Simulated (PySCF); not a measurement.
## Run report: BH3, geometry relaxation

System: BH3.
Method: RKS PBE0-D4/def2-TZVP, density fitting (PySCF 2.14.0).

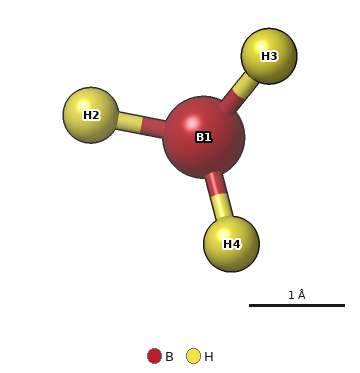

The structure as given in the input (ball-and-stick view, seen at a tilt; atoms are numbered from 1 in the order of the input). Bond lengths as drawn: B–H 1.21 Å.

## Key numbers

| quantity | value |
| --- | --- |
| outcome | converged |
| total energy | −722.9065 eV |
| largest force (length of the vector) at the end | 0.001 eV/Å |
| hardware | 4 threads of Intel Xeon, 163 GiB of memory available, shared host |
| wall time | 5.9 s (CPU time 18 s) |
| peak memory | 0.51 GiB |

## The input
```python
import json, numpy as np
from pyscf import gto, scf, dft, mp, cc
EV, BOHR = 27.211386245988, 0.529177210903
mol = gto.M(atom="""
B -0.343570 -0.754147 -0.090546
H 0.590577 -1.517774 -0.209170
H -1.027266 -0.673123 -1.088551
H -0.989077 -0.938446 0.918483
""", basis="def2-tzvp", charge=0, spin=0, max_memory=7225, verbose=0)
def mean_field(mol, dm=None):
    mf = dft.RKS(mol, xc="pbe0").density_fit()
    mf.conv_tol = 1e-9; mf.grids.level = 4
    mf.kernel(dm0=dm)
    if not mf.converged: mf = mf.newton().run(mf.mo_coeff, mf.mo_occ)
    assert mf.converged
    return mf
def d4(mol):
    from pyscf.dispersion.dftd4 import DFTD4Dispersion
    real = gto.M(atom=[(mol.atom_pure_symbol(i), mol.atom_coord(i)) for i in range(4)], unit='B', charge=mol.charge, spin=None, basis='def2-svp', verbose=0)
    r = DFTD4Dispersion(real, xc="pbe0", atm=True).get_dispersion(grad=True); return r["energy"], r["gradient"]
def energy_and_gradient(mol, dm=None):
    mf = mean_field(mol, dm); e, g = d4(mol)
    return mf, (mf.e_tot + e) * EV, (mf.nuc_grad_method().kernel()[:4] + g) * EV / BOHR
out = {}
# rational-function steps on a BFGS-updated Hessian; the first Hessian (eV/A^2) comes from GFN2-xTB
H = np.load("h0.npy"); x = mol.atom_coords(unit="A").ravel(); dm = old = None; trust = 0.2; steps = []
for it in range(90):
    mol.set_geom_(x.reshape(-1, 3), unit="A"); mf, e, g = energy_and_gradient(mol, dm); g = g.ravel(); dm = mf.make_rdm1()
    print(f"relax step {it + 1}: E = {e:.6f} eV, largest force component {abs(g).max():.4f} eV/A", flush=True); steps.append([e, x.reshape(-1, 3).tolist(), (-g).reshape(-1, 3).tolist()])
    if abs(g).max() < 0.008: out['converged'] = True; break
    if old is not None:
        s, z = x - old[0], g - old[1]
        if s @ z > 1e-8: H = H + np.outer(z, z) / (s @ z) - np.outer(H @ s, H @ s) / (s @ H @ s)
        trust = max(0.03, trust / 2) if e > old[2] + 1e-4 else min(0.35, trust * 1.3)
    w, V = np.linalg.eigh(H); w = np.maximum(abs(w), 0.08); f = V.T @ g; M = np.diag(np.append(w, 0.0)); M[-1, :-1] = M[:-1, -1] = f
    dx = V @ (-f / (w - np.linalg.eigvalsh(M)[0])); big = np.linalg.norm(dx.reshape(-1, 3), axis=1).max(); dx *= min(1, trust / big)
    old = (x, g, e); x = x + dx
out.update(energy=e, forces=steps[-1][2], positions=steps[-1][1], steps=steps)
out['s2'] = mf.spin_square()[0]; out['nelec'] = mol.nelec
print(f"Total energy {out['energy']:.6f} eV, <S^2> {out['s2']:.4f}")
json.dump(out, open("out.json", "w"), default=float)
```

Launched with:
```bash
OMP_NUM_THREADS=4 python run.py
```

## Log
```
relax step 1: E = -722.317234 eV, largest force component 3.3699 eV/A
relax step 2: E = -722.882946 eV, largest force component 0.5708 eV/A
relax step 3: E = -722.906186 eV, largest force component 0.0703 eV/A
relax step 4: E = -722.882582 eV, largest force component 1.2487 eV/A
relax step 5: E = -722.906398 eV, largest force component 0.0630 eV/A
relax step 6: E = -722.880486 eV, largest force component 1.1215 eV/A
relax step 7: E = -722.906394 eV, largest force component 0.0623 eV/A
relax step 8: E = -722.906422 eV, largest force component 0.0393 eV/A
relax step 9: E = -722.906480 eV, largest force component 0.0006 eV/A
```

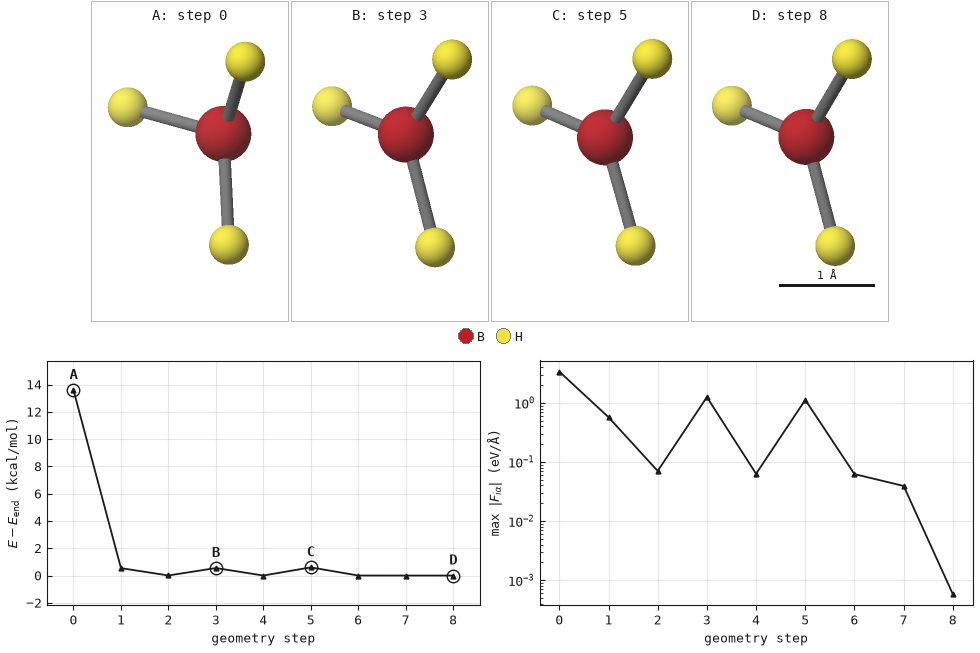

Frames of the relaxation (ball-and-stick view, seen at a tilt) above the curves, on which the letters mark them (the first geometry is step 0 here and step 1 in the log).

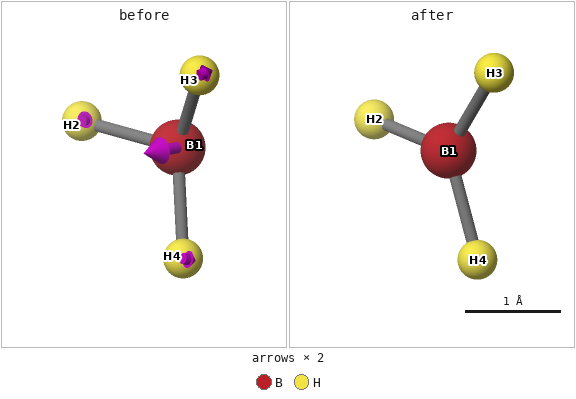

Before (left) and after (right) the relaxation, at one scale (ball-and-stick view, seen at a tilt). The pink arrows give the displacements, magnified 2 times. B1 moves most after the best rigid fit: 0.24 Å. By element the largest moves are B 0.24 Å, H 0.08 Å. Distances before and after: B1–H2 1.212 → 1.193 Å. Among the angles that change: H2–B1–H3 113.3° → 120.0°. Over 8 geometry steps the energy falls by 13.6 kcal/mol. Largest force component: 3.4 eV/Å at the start, 0.00058 eV/Å at the end. (Atoms are counted from 1 in the order of the input.)

```
Total energy -722.906480 eV, <S^2> 0.0000
```

## Trajectory as extended XYZ (Å, eV, eV/Å), 9 frames, from step=1 to step=9
```
4
Properties=species:S:1:pos:R:3:forces:R:3 step=1 energy=-722.31723
B    -0.3436   -0.7541   -0.0905   -1.5330  -3.3699  -0.4256
H     0.5906   -1.5178   -0.2092    0.4940   1.1318   0.1401
H    -1.0273   -0.6731   -1.0886    0.5227   1.1174   0.1541
H    -0.9891   -0.9384    0.9185    0.5163   1.1206   0.1314
4
Properties=species:S:1:pos:R:3:forces:R:3 step=2 energy=-722.88295
B    -0.4259   -0.9350   -0.1131   -0.2612  -0.5708  -0.0676
H     0.6524   -1.4728   -0.2045   -0.2233   0.3284   0.0474
H    -1.0175   -0.6009   -1.1124    0.2472   0.0829   0.3014
H    -0.9783   -0.8748    0.9601    0.2373   0.1595  -0.2812
4
Properties=species:S:1:pos:R:3:forces:R:3 step=3 energy=-722.90619
B    -0.4406   -0.9663   -0.1159   -0.0132  -0.0703  -0.0589
H     0.6450   -1.4547   -0.2023    0.0088   0.0230   0.0078
H    -1.0046   -0.5923   -1.0994    0.0112   0.0214   0.0122
H    -0.9691   -0.8702    0.9479   -0.0068   0.0259   0.0389
4
Properties=species:S:1:pos:R:3:forces:R:3 step=4 energy=-722.88258
B    -0.4350   -0.9737   -0.1410   -0.3892   0.1573   1.2487
H     0.6245   -1.4938   -0.1994    0.2449  -0.1164  -0.1171
H    -1.0362   -0.6551   -1.0994   -0.1582   0.0887  -0.4007
H    -0.9226   -0.7609    0.9699    0.3025  -0.1296  -0.7310
4
Properties=species:S:1:pos:R:3:forces:R:3 step=5 energy=-722.90640
B    -0.4438   -0.9716   -0.1180    0.0630  -0.0082   0.0151
H     0.6483   -1.4509   -0.2012   -0.0493   0.0149  -0.0006
H    -1.0077   -0.5975   -1.1005   -0.0087  -0.0025  -0.0075
H    -0.9662   -0.8634    0.9498   -0.0051  -0.0042  -0.0070
4
Properties=species:S:1:pos:R:3:forces:R:3 step=6 energy=-722.88049
B    -0.4195   -0.9813   -0.1068   -1.1215   0.6751  -0.5494
H     0.5906   -1.5535   -0.2182    0.5859  -0.3164  -0.0139
H    -0.9700   -0.4954   -1.0915    0.4038  -0.3025   0.5415
H    -0.9705   -0.8533    0.9464    0.1318  -0.0562   0.0218
4
Properties=species:S:1:pos:R:3:forces:R:3 step=7 energy=-722.90639
B    -0.4407   -0.9698   -0.1171   -0.0623   0.0010  -0.0073
H     0.6400   -1.4638   -0.2035    0.0471  -0.0123  -0.0001
H    -1.0037   -0.5898   -1.0986    0.0079   0.0058   0.0018
H    -0.9650   -0.8599    0.9492    0.0073   0.0056   0.0056
4
Properties=species:S:1:pos:R:3:forces:R:3 step=8 energy=-722.90642
B    -0.4435   -0.9721   -0.1176    0.0393   0.0105  -0.0026
H     0.6454   -1.4567   -0.2024   -0.0354   0.0066   0.0012
H    -1.0053   -0.5918   -1.0999   -0.0007  -0.0100   0.0076
H    -0.9660   -0.8627    0.9500   -0.0032  -0.0071  -0.0061
4
Properties=species:S:1:pos:R:3:forces:R:3 step=9 energy=-722.90648
B    -0.4423   -0.9708   -0.1175   -0.0004   0.0001  -0.0005
H     0.6432   -1.4594   -0.2028    0.0004  -0.0001  -0.0001
H    -1.0048   -0.5915   -1.0994    0.0002  -0.0001   0.0000
H    -0.9654   -0.8616    0.9496   -0.0002   0.0000   0.0006
```
